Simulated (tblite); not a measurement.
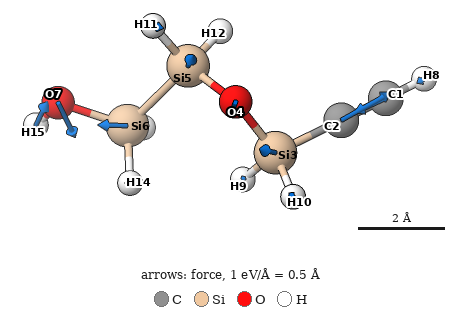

Starting geometry of C₂H₈O₂Si₃ with the computed forces as blue arrows. Style: ball-and-stick. Shown at a tilt.

Computed with GFN2-xTB geometry optimisation, gas phase (tblite 0.8.0). 

Question: What follows when this structure is relaxed?

Answer: It isn't relaxed: the largest force vector, on a C atom, is 2.88 eV/Å. The final displacements have little in common with the starting forces (cosine between the two patterns 0.21). After 131 geometry steps the energy has fallen by 0.868 eV. The atom that moves furthest after the best rigid fit is an H atom (0.98 Å). Largest moves by element: H 0.98 Å, O 0.72 Å, Si 0.36 Å, C 0.25 Å. Near-neighbour distances that change, for instance: Si–Si 2.874 → 3.194 Å, O–Si 1.703 → 1.617 Å, H–O 1.001 → 0.953 Å, Si–Si 2.245 → 2.288 Å. Among the angles between lasting bonds that change: Si–O–Si 115.4° → 159.5°, Si–O–H 107.0° → 122.1°, Si–Si–O 112.3° → 101.2°. Among other motions, groups turn about Si–Si by about 50°, O–Si by about 25°. Cost: 1.8 s on 1 thread of Arm Neoverse N1 (shared host).
